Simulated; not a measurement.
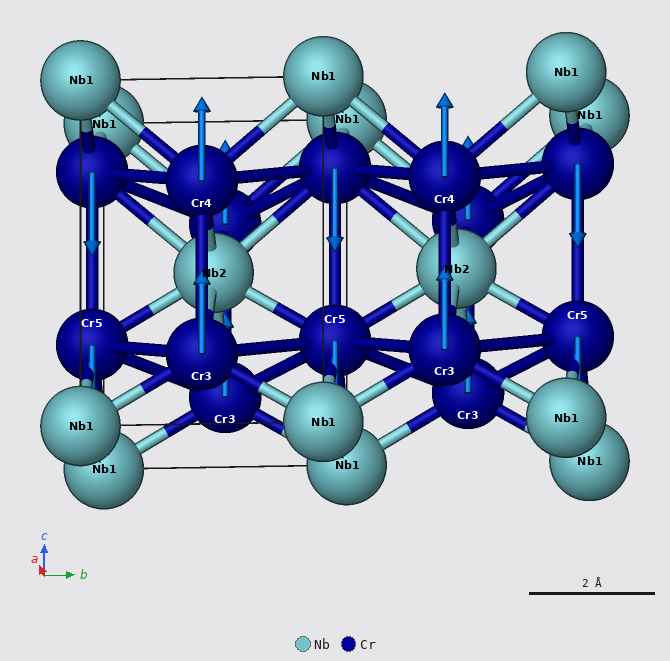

This is a relaxation of crystalline NbCr$_{2}$ (built on the tetragonal zirconia_137 type) (coarse preliminary run). The starting structure is drawn; blue arrows show the displacements (the part carried along by the change of the cell is left out), 5 times their true length.

A ball-and-stick model of the cell of the calculation, repeated 1 × 2 × 1 with one cell outlined, seen from a free direction.

Case: tetragonal zirconia type (P4_2/nmc, No. 137).

Computed with an electronic-structure code, DFT PBE, scalar-relativistic, plane waves, PAW.

Input
```yaml
crystal:
  lattice:
    - [3.9110101432, 0.0, 0.0]
    - [0.0, 3.9110101432, 0.0]
    - [0.0, 0.0, 5.6303494095]
  atoms:
    - { symbol: Nb, position: [0.0, 0.0, 0.0], spin: -0.18 }
    - { symbol: Nb, position: [0.5, 0.5, 0.5], spin: -0.18 }
    - { symbol: Cr, position: [0.0, 0.5, 0.203], spin: 1.46 }
    - { symbol: Cr, position: [0.0, 0.5, 0.703], spin: 1.46 }
    - { symbol: Cr, position: [0.5, 0.0, 0.297], spin: 1.46 }
    - { symbol: Cr, position: [0.5, 0.0, 0.797], spin: 1.46 }
basis:
  ecutwfc: 420
kpoints:
  mp_grid: { grid: [4, 4, 4] }
hamiltonian:
  xc: pbe
scf:
  occupations: { method: gaussian, width: 0.1 }
  lower_state_search: "off"
output:
  forces: true
  stress: true
  eigenvalues: true
  populations: true
magnetization:
  spin_polarized: true
relax:
  adjacent_minimum: "off"
  f_tol: 0.04
  max_steps: 70
  cell: { stress_tol: 0.4 }
```

Command:
```bash
dft run input.yaml --threads 1 --pin off --max-ram 2560MiB --backend cpu --events-out ev --progress --plain --runs-dir out
```

### Which element moves most?

Chromium: up to 0.28 Å, against 0.00 Å for niobium.

### What happened in the run?

The energy falls by 2.312 eV per cell of the calculation in 5 accepted moves (7 points after the start). Largest force component: 1.5 eV/Å at the start, 0.00054 eV/Å at the end. Pressure: 31.31 GPa at the start and 0.06 GPa at the end. At 2 points the geometry stayed and the basis and grid were re-selected for the new cell (energy shift of 27.7 meV per cell of the calculation at most each time). The largest moves relative to the cell, 0.28 Å, are those of Cr3, Cr4, Cr5 and Cr6. Cr3 goes along +c. Nb stays in place. The volume changes by +21.5 %, with a = b 3.911 → 4.219 Å (+7.9 %), c 5.630 → 5.878 Å (+4.4 %). Some distances before and after: Nb1–Cr3 2.265 → 2.571 Å, Cr3–Cr5 2.816 → 2.984 Å, Cr3–Cr4 2.815 → 2.939 Å. The space group (tolerance 0.01 Å) goes from P4_2/nmc (No. 137) to I4/mmm (No. 139). The run took 3.2 min on 1 thread of Arm Neoverse V1, with other jobs on the host, peak memory 0.47 GiB.

Limits of the set-up: the k-point mesh is coarse for a cell with partly filled bands.
